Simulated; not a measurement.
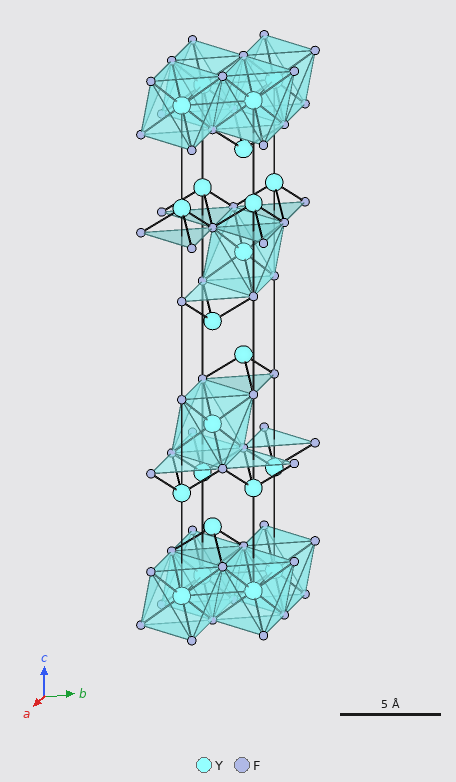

Figure 1. The structure as given in the input (polyhedral view of the cell 3 times as large as that of the calculation, set on its symmetry axes, seen slightly off an axis; polyhedra are completed across the faces of the cell).

**Single-point calculation, with input and output: Y₃F₂**

Y₃F₂ (5 atoms in the cell), computed with DFT PBE, scalar-relativistic, plane waves, PAW, spin-polarised.

The structure was made by swapping elements on the sites of another compound; it need not be a known phase. It belongs to a series of runs on one base structure; here: anti-tetradymite type (R-3m, No. 166). Figures and captions count atoms from 1; the log counts them from 0 in places.

### Output
```
basis.fft_grid_basis auto: the FFT boxes are laid along the combinations [[1, 0, -1], [0, 1, -1], [0, 0, 1]] of the cell's own vectors, 3.714, 3.714 and 8.870 Å long. The dense box has 25×25×60 points. Along the cell's own vectors, as sized, it would have 60×60×60, 5.76 times as many. Of the 12 symmetry operations that the crystal satisfies within crystal.symmetry.tolerance (time reversal apart; of a slab, those that keep its plane) the dense box along the cell's own vectors carries 12, and the one as laid loses 8 of those. basis.fft_grid_basis: typed keeps the cell's own vectors: state it where this run's energies or levels are differenced outside the engine with another run's, or held beside a run that keeps those vectors.
Engine: dft, x86_64-unknown-linux-gnu
Pseudopotentials: kind: paw
Pseudopotential: Y, paw, valence charge 11, recommended cutoff 420 eV (normal), Y.paw
Pseudopotential: F, paw, valence charge 7, recommended cutoff 420 eV (normal), F.paw
Functional definition: PBE
  parameter kappa = 0.804
  parameter beta = 0.06672455060314922
  exchange = pbe_x(kappa = kappa, mu = beta*pi^2/3)
  correlation = pbe_c(beta = beta)
Crystal: 5 atoms, lattice volume = 102.805 Å³
Basis set: ecut = 420 eV, 1997 PW (Γ), FFT grids on a1−a3, a2−a3, a3, exchange–correlation on 50×50×120 points (8 copies of the dense FFT grid, shifted against one another)
Bands: 30, of which v1, the nominal top of the filled ones, is band 24 counted from 1 (23 counted from 0)
Symmetry: 12 space group operations
Space group: R-3m (ITA 166), of the structure as read, at distance tolerance 4.7e-5 Å
Magnetic group: BNS 166.97 (UNI 1327), of the structure as read, at distance tolerance 4.7e-5 Å
k-points: 32 of 216
Non-local potential: Y, projectors of the file, l = 0: 3, l = 1: 2, l = 2: 2, l = 3: 1
Non-local potential: F, projectors of the file, l = 0: 2, l = 1: 2, l = 2: 1
PAW form: soft (Blöchl's): semilocal exchange-correlation on the pseudo side does not see the compensation charge
PAW one-centre angular grid: Y, 590 points (default); XC on 64 Gauss nodes
PAW one-centre angular grid: F, 110 points (default); XC on 64 Gauss nodes
Initial density: superposition of atomic densities (chi_scale 0.1, normalization cell, long waves 55 % of neutral atoms (reshape's long-wave potential 1.55 eV rms, cloud 2.47 Å wide))
Starting moments: Σ|m| = 2 μB on 2 of 5 sites
Initial wavefunctions: pseudopotential atomic-orbital guess
Functional: x = pbe(κ = 0.804, μ = 0.2195149727645171), c = pbe(β = 0.06672455060314922)
SCF iter   1: F=—  HF=-13209.591085 eV  |F-HF|=—  |Δ(HF+E_count)|=         —  Δρ=2.70e-1 (↑2.70e-1 ↓2.19e-1)  dr2=5.25e2  dr2_m=7.01e-1  M=0.866 μB ∫|m|=1.474 μB  β_m=0.30  ethr=3.10e-3  ⟨swp⟩=6.5  Hψ=8123  notcnv=0
preconditioner: auto → Kerker (q_TF=auto, 2.395 Å⁻¹)  [metal: Δε(μ)=0.005 eV  Ē_g=5.114 eV  σ=0.100 eV  W_gap=0.03  n_scr=30 (ndim 8)  ℏωp=16.8 eV  f_vac=0.000  D(μ)=4.56/eV (n_scr^D=42)]
spin=Collinear: Kerker preconditioning applied to the charge; magnetization (m = ρ↑ − ρ↓) channel mixes plain (no charge-response kernel on spin).
SCF iter   2: F=—  HF=-13172.256836 eV  |F-HF|=—  |Δ(HF+E_count)|=    3.73e1  Δρ=8.07e-2 (↑4.60e-2 ↓8.07e-2)  dr2=6.40e1  dr2_m=1.28e0  M=0.053 μB ∫|m|=0.368 μB  β_m=0.30  ethr=3.10e-3  ⟨swp⟩=4.8  Hψ=5440  notcnv=0  defer=79
SCF iter   3: F=—  HF=-13168.975986 eV  |F-HF|=—  |Δ(HF+E_count)|=    3.28e0  Δρ=4.74e-2 (↑3.51e-2 ↓4.74e-2)  dr2=3.99e1  dr2_m=7.01e-1  M=0.011 μB ∫|m|=0.332 μB  β_m=0.30  ethr=3.10e-3  ⟨swp⟩=3.4  Hψ=4390  notcnv=0  defer=73
SCF iter   4: F=—  HF=-13165.853239 eV  |F-HF|=—  |Δ(HF+E_count)|=    3.12e0  Δρ=4.41e-2 (↑4.41e-2 ↓1.96e-2)  dr2=8.64e0  dr2_m=3.98e-1  M=0.040 μB ∫|m|=0.252 μB  β_m=0.30  ethr=3.10e-3  ⟨swp⟩=4.2  Hψ=4926  notcnv=0  defer=57
SCF iter   5: F=—  HF=-13165.367093 eV  |F-HF|=—  |Δ(HF+E_count)|=   4.86e-1  Δρ=2.38e-2 (↑2.38e-2 ↓1.32e-2)  dr2=1.31e0  dr2_m=2.32e-1  M=0.015 μB ∫|m|=0.200 μB  β_m=0.30  ethr=3.10e-3  ⟨swp⟩=2.8  Hψ=3445  notcnv=0  defer=55
SCF iter   6: F=—  HF=-13165.650631 eV  |F-HF|=—  |Δ(HF+E_count)|=   2.84e-1  Δρ=2.47e-2 (↑1.47e-2 ↓2.47e-2)  dr2=1.06e1  dr2_m=1.43e-1  M=0.008 μB ∫|m|=0.141 μB  β_m=0.30  ethr=2.78e-3  ⟨swp⟩=4.1  Hψ=4499  notcnv=0  defer=58
SCF iter   7: F=—  HF=-13165.144097 eV  |F-HF|=—  |Δ(HF+E_count)|=   5.07e-1  Δρ=1.37e-2 (↑5.89e-3 ↓1.37e-2)  dr2=2.54e-1  dr2_m=7.77e-2  M=0.000 μB ∫|m|=0.122 μB  β_m=0.30  ethr=2.78e-3  ⟨swp⟩=2.4  Hψ=2802  notcnv=0  defer=62
Mixer restart at iter 7: flushing history
spin-set hold released at iteration 7 (site moments contracting): the magnetisation degrees of freedom join the quasi-Newton model from the next iteration; the mixer history was flushed
SCF iter   8: F=—  HF=-13165.140169 eV  |F-HF|=—  |Δ(HF+E_count)|=   3.93e-3  Δρ=8.36e-3 (↑5.89e-3 ↓8.36e-3)  dr2=4.91e-2  dr2_m=4.39e-2  M=-0.001 μB ∫|m|=0.102 μB  β_m=0.55  ethr=5.40e-4  ⟨swp⟩=1.3  Hψ=1952  notcnv=0  defer=62
SCF iter   9: F=—  HF=-13165.152194 eV  |F-HF|=—  |Δ(HF+E_count)|=   1.20e-2  Δρ=2.98e-3 (↑2.01e-3 ↓2.98e-3)  dr2=5.47e-3  dr2_m=5.29e-3  M=-0.004 μB ∫|m|=0.054 μB  β_m=0.66  ethr=1.04e-4  ⟨swp⟩=1.6  Hψ=2181  notcnv=0  defer=62
SCF iter  10: F=—  HF=-13165.153897 eV  |F-HF|=—  |Δ(HF+E_count)|=   1.70e-3  Δρ=2.88e-4 (↑2.39e-4 ↓2.88e-4)  dr2=2.94e-4  dr2_m=2.80e-5  M=-0.003 μB ∫|m|=0.024 μB  β_m=0.83  ethr=1.16e-5  ⟨swp⟩=2.2  Hψ=3185  notcnv=0  defer=62
SCF iter  11: F=—  HF=-13165.153944 eV  |F-HF|=—  |Δ(HF+E_count)|=   4.67e-5  Δρ=1.19e-4 (↑1.19e-4 ↓9.45e-5)  dr2=5.63e-5  dr2_m=8.87e-7  M=-0.002 μB ∫|m|=0.016 μB  β_m=0.81  ethr=6.26e-7  ⟨swp⟩=2.5  Hψ=2882  notcnv=0  defer=62
SCF iter  12: F=—  HF=-13165.153949 eV  |F-HF|=—  |Δ(HF+E_count)|=   5.27e-6  Δρ=5.75e-5 (↑3.28e-5 ↓5.75e-5)  dr2=6.74e-6  dr2_m=8.05e-7  M=-0.001 μB ∫|m|=0.013 μB  β_m=0.90  ethr=1.20e-7  ⟨swp⟩=2.0  Hψ=2927  notcnv=0  defer=65
SCF iter  13: F=—  HF=-13165.153951 eV  |F-HF|=—  |Δ(HF+E_count)|=   1.94e-6  Δρ=2.16e-5 (↑2.16e-5 ↓1.79e-5)  dr2=3.53e-7  dr2_m=2.41e-7  M=-0.001 μB ∫|m|=0.010 μB  β_m=0.95  ethr=1.43e-8  ⟨swp⟩=2.0  Hψ=2812  notcnv=0  defer=65
SCF iter  14: F=—  HF=-13165.153952 eV  |F-HF|=—  |Δ(HF+E_count)|=   1.26e-6  Δρ=1.22e-5 (↑1.17e-5 ↓1.22e-5)  dr2=8.27e-9  dr2_m=1.33e-7  M=-0.001 μB ∫|m|=0.008 μB  β_m=0.98  ethr=2.13e-10  ⟨swp⟩=12.1  Hψ=9828  notcnv=0
iter 15 did not close the SCF: its close was put off for a magnetic moment that had not settled (scf_convergence_deferred on its scf_iter line)
SCF iter  15: F=-13165.153954 eV  HF=-13165.153954 eV  |F-HF|=1.26e-7  |Δ(HF+E_count)|=   1.21e-6  Δρ=7.30e-6 (↑7.28e-6 ↓7.30e-6)  dr2=2.32e-9  dr2_m=4.96e-8  M=-0.000 μB ∫|m|=0.005 μB  β_m=0.99  ethr=1.76e-11  ⟨swp⟩=5.7  Hψ=7215  notcnv=0
iter 16 did not close the SCF: its close was put off for a magnetic moment that had not settled (scf_convergence_deferred on its scf_iter line)
SCF iter  16: F=-13165.153954 eV  HF=-13165.153954 eV  |F-HF|=3.54e-9  |Δ(HF+E_count)|=   6.82e-7  Δρ=1.40e-6 (↑1.40e-6 ↓7.56e-7)  dr2=6.55e-9  dr2_m=6.47e-10  M=-0.000 μB ∫|m|=0.001 μB  β_m=0.99  ethr=4.95e-12  ⟨swp⟩=2.0  Hψ=7973  notcnv=0
SCF iter  17: F=-13165.153954 eV  HF=-13165.153954 eV  |F-HF|=7.79e-10  |Δ(HF+E_count)|=   8.00e-9  Δρ=3.50e-7 (↑2.63e-7 ↓3.50e-7)  dr2=1.05e-9  dr2_m=3.31e-11  M=0.000 μB ∫|m|=0.000 μB  ethr=4.95e-12  ⟨swp⟩=1.0  Hψ=5712  notcnv=0
WARN: the starting moments were not kept: the SCF closed with an absolute magnetisation of 5.3e-5 μB, where they sum to 2 μB in size (2 sites). That is at most 0.1 of that sum. Measured as dr2_m measures the in/out step, that magnetisation stands 1.3e-10 eV from none, at or under the dr2_threshold of 1.0e-7 eV: it is no larger than a step whose dr2_m would equal this threshold. The system may hold no moment; this SCF shows only that its start led to no more than that. To try another start: raise the starting moments (crystal.atoms[].spin, magnetization.per_species, magnetization.initial_magnetization, or on a non-collinear deck that types none of these the spinor_matrix: blocks that start its atoms; where the total moment is fixed, keep their sum and leave initial_magnetization as it is; typed ones take the place of any that the run laid by itself, positive ones on a crystal's lanthanoids without a Hubbard term where scf.initial_density.shell_occupations: [] is typed) or, if the notice of its spin-set hold's release reads "site moments contracting" or "site moments show no strong build", lengthen the hold (scf.mixing.spin_hold: { on: { confirm: 4 } }). Each may lead to a state that holds a moment. A second SCF, from the converged charge density, with the starting moments and any scf.initial_density.shell_occupations laid on it anew, would have followed, and was not run: the deck does not ask for one (magnetization.retry_lost_moments is false, the default). To let it run, set magnetization.retry_lost_moments: true and run the deck again, where that key's refused combinations let it; where memory then withholds it, that run's warning says so.
SCF 1 converged in 17 iterations: F = -13165.153954 eV  dr2 = 1.05e-9
  greatest PAW one-centre occupation: 0.993 electrons in one spin orbital (limit 2), on the Y atom at site 2 (counted from 0), in its partial waves of l = 0
```

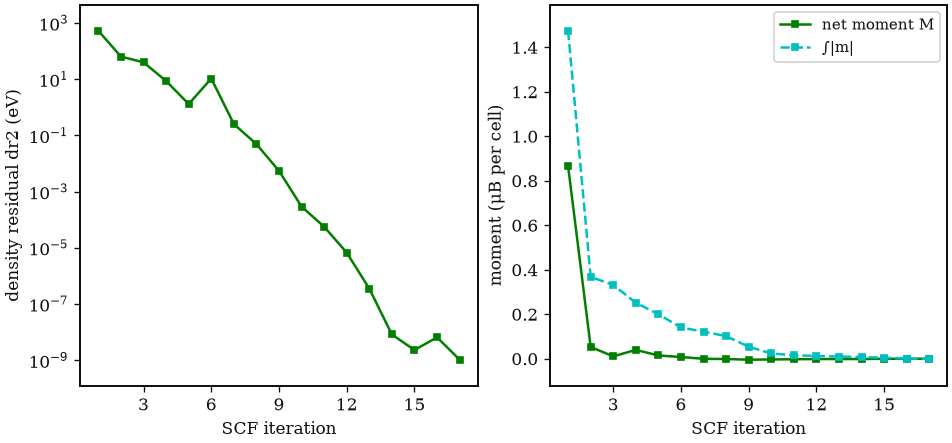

Figure 2. Convergence of the self-consistent field: density residual dr2 and magnetic moment against the SCF iteration. The residual falls unevenly and jumps up by a factor of two or more 2 times on the way down. The net moment goes from 0.9 to 0.0 μB per cell, and ∫|m| falls to zero.

```
SCF converged after 17 iterations
Magnetization: 0.0000 μB (23.5000 up, 23.5000 down)
Absolute magnetization: 0.0001 μB (∫|ρ↑−ρ↓|, with the PAW one-centre terms)
Spin contamination: 0.0000 ħ² per cell (⟨S²⟩ above its minimum at these occupations)
Per-site moments (μB) at R_I (Å): [(8.263484865626748e-6, 1.1342380975040198), (-3.202593602716561e-6, 1.0737885079532132), (-3.202593602641949e-6, 1.0737885079532132), (7.263117824431105e-7, 1.0737885079532132), (7.263117826710007e-7, 1.0737885079532132)]
Free energy (F): -13165.153954 eV
Harris-Foulkes:  -13165.153954 eV  (|F-HF|=7.79e-10)
Internal energy: -13165.136051 eV  (E = F + TS)
E sigma→0 (E₀):  -13165.145003 eV
Entropy (-TS):   -0.017903 eV (-3.581 meV/atom)
Fermi energy:    10.792389 eV
--- Per-component energies (eV) ---
  E_band       = -357.919401
  E_kinetic    = 1330.536733
  E_local      = -2811.554469  (includes V_loc(G=0)·N_el)
  E_nonlocal   = 297.307210
  E_hartree    = 960.215421
  E_xc         = -680.824502
  E_vxc        = -803.446693  (∫ρ·V_xc dr)
  E_paw        = -8876.577466  (= ΣΔE_a)
  E_vpaw       = -291.196829  (= ΣTr[D̂ρ^β])
  E_aug_tail   = 0.004111  (compensation charges beyond the density's cutoff)
  E_ewald      = -3384.243089
  E_smearing   = -0.017903  (= −TS)
  E_closure    = 0.000000  (closes the sum)
  Σ components = -13165.153954   (vs F -13165.153954, Δ=0.00e0)
--- Forces (eV/Å), atoms counted from 1 ---
  atom   1  Y      0.00000000     0.00000000    -0.00000000
  atom   2  Y      0.00000000    -0.00000000     2.83314516
  atom   3  Y      0.00000000     0.00000000    -2.83314516
  atom   4  F      0.00000000     0.00000000    -0.11348039
  atom   5  F      0.00000000    -0.00000000     0.11348039
  max |Σ_I F_I| component: 1.39e-17 eV/Å
--- Stress (GPa, compression-positive) ---
       -1.618924       0.000000       0.000000
        0.000000      -1.618924       0.000000
        0.000000       0.000000       7.570686
  P = ⅓ Tr σ = 1.4443 GPa (14.443 kbar)
--- Band table (eV; the first three rows and the last of 64) ---
  k-point 0 ↑: bands = ["-33.1623", "-31.7919", "-31.6049", "-14.8665", "-14.7200", "-13.0330", "-12.9173", "-12.9173", "-12.0614", "-11.6854", "-11.6854", "-11.4390", "-11.4390", "-11.3315", "3.1478", "3.6970", "3.6970", "3.7000", "3.8624", "3.8624", "7.5075", "9.7627", "9.7983", "11.3556", "11.8412", "12.0319", "12.0319", "12.1260", "12.1260", "12.4406"]
  k-point 1 ↑: bands = ["-33.1554", "-31.7734", "-31.6083", "-14.8346", "-14.7339", "-13.0709", "-12.9583", "-12.9357", "-12.1087", "-11.7587", "-11.7238", "-11.4404", "-11.4355", "-11.3581", "3.2761", "3.5832", "3.6428", "3.7032", "3.7297", "3.8214", "8.2157", "9.9526", "10.0856", "10.8835", "11.1770", "11.9119", "12.1995", "12.4298", "12.5136", "12.9213"]
  k-point 2 ↑: bands = ["-33.1416", "-31.7298", "-31.6217", "-14.8038", "-14.7315", "-13.1611", "-13.0257", "-12.9721", "-12.1599", "-11.9225", "-11.7938", "-11.4646", "-11.4494", "-11.3911", "3.2157", "3.4555", "3.5974", "3.6693", "3.6825", "3.7824", "9.4749", "9.9405", "10.2819", "10.6123", "11.1710", "11.9761", "12.4571", "12.6574", "13.3722", "13.5200"]
  k-point 31 ↓: bands = ["-33.1623", "-31.7920", "-31.6048", "-14.8800", "-14.7043", "-13.0365", "-12.9173", "-12.9173", "-12.0601", "-11.6853", "-11.6853", "-11.4391", "-11.4391", "-11.3315", "3.2029", "3.6040", "3.7161", "3.7161", "3.8413", "3.8413", "8.1721", "8.6828", "9.9740", "11.0167", "11.7474", "11.7474", "12.4158", "12.4920", "12.4920", "12.5693"]
--- Löwdin populations: 5 sites ---
  site symbol       q [e]    m [muB]
     0      Y     10.4151     0.0000
     1      Y     10.7356    -0.0000
     2      Y     10.7356    -0.0000
     3      F      7.4641     0.0000
     4      F      7.4641     0.0000
  spilling = 0.003947 (of n_electrons = 47.000000)
```

### File populations.tsv
```
# site	symbol	l	j	q_up	q_dn
# orbitals = lowdin
# n_electrons = 47.000000
# spilling = 0.003947
0	Y	0_4S	-	0.986778	0.986778
0	Y	0_5S	-	0.315674	0.315673
0	Y	1_4P	-	2.988022	2.988022
0	Y	2_4D	-	0.917094	0.917075
1	Y	0_4S	-	0.977526	0.977526
1	Y	0_5S	-	0.348343	0.348342
1	Y	1_4P	-	2.978395	2.978395
1	Y	2_4D	-	1.063550	1.063556
2	Y	0_4S	-	0.977526	0.977526
2	Y	0_5S	-	0.348343	0.348342
2	Y	1_4P	-	2.978395	2.978395
2	Y	2_4D	-	1.063550	1.063556
3	F	0_2S	-	0.946421	0.946420
3	F	1_2P	-	2.785607	2.785607
4	F	0_2S	-	0.946421	0.946420
4	F	1_2P	-	2.785607	2.785607
```

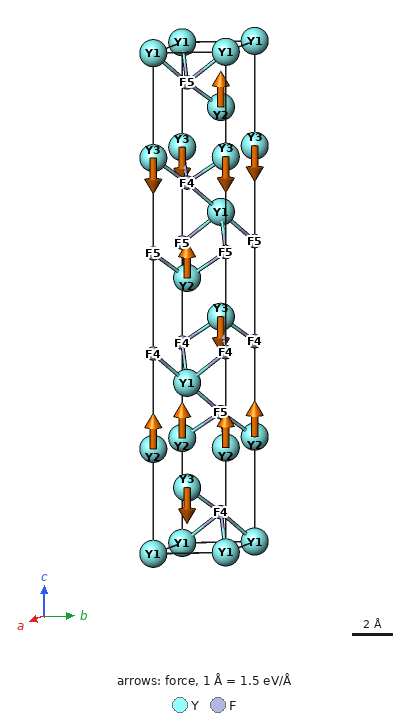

Figure 3. Forces on the atoms as orange arrows (ball-and-stick view of the cell 3 times as large as that of the calculation, set on its symmetry axes, seen slightly off an axis; atoms are numbered from 1 in the order of the input); the smallest are left out. The largest act on Y2, Y3 (2.83 eV/Å). The geometry is not a stationary point of this energy.

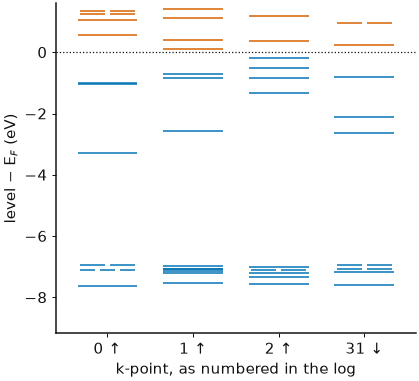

Figure 4. Kohn–Sham levels near the Fermi level (dotted) at the few k-points that the log prints; levels within 0.02 eV of each other stand side by side. The system is metallic on the full mesh.

The run was set up as follows.

### Input file
```yaml
crystal:
  lattice:
    - [1.8568455112, 1.0720502557, 8.6074208396]
    - [-1.8568455112, 1.0720502557, 8.6074208396]
    - [0.0, -2.1441005114, 8.6074208396]
  atoms:
    - { symbol: "Y", position: [0.0, 0.0, 0.0] }
    - { symbol: "Y", position: [0.2095, 0.2095, 0.2095] }
    - { symbol: "Y", position: [0.7905, 0.7905, 0.7905] }
    - { symbol: F, position: [0.4, 0.4, 0.4], spin: 1.0 }
    - { symbol: F, position: [0.6, 0.6, 0.6], spin: 1.0 }
basis:
  ecutwfc: 420
kpoints:
  mp_grid: { grid: [6, 6, 6] }
hamiltonian:
  xc: pbe
scf:
  occupations: { method: gaussian, width: 0.1 }
  lower_state_search: "off"
output:
  forces: true
  stress: true
  eigenvalues: true
  populations: true
magnetization:
  spin_polarized: true
```

Launched with:
```bash
dft run input.yaml --threads 1 --pin off --max-ram 2560MiB --backend cpu --events-out ev --progress --plain --runs-dir out
```

### Key numbers

- outcome: converged
- space group (tolerance 0.01 Å): R-3m (166)
- electrons treated: 47
- free energy: −13165.1540 eV
- Fermi energy: 10.792 eV
- gap on the k-point mesh: none (metallic)
- net moment of the cell: 0.00 μB
- integrated absolute moment: 0.00 μB
- pressure: 1.44 GPa
- largest force (length of the vector): 2.833 eV/Å
- hardware: 1 thread of Intel Xeon @ 2.50GHz (Skylake/Cascade Lake), 192 GiB of memory available, shared host
- wall time: 31 s
- peak memory: 0.49 GiB

The program warns: some starting moments were not kept.
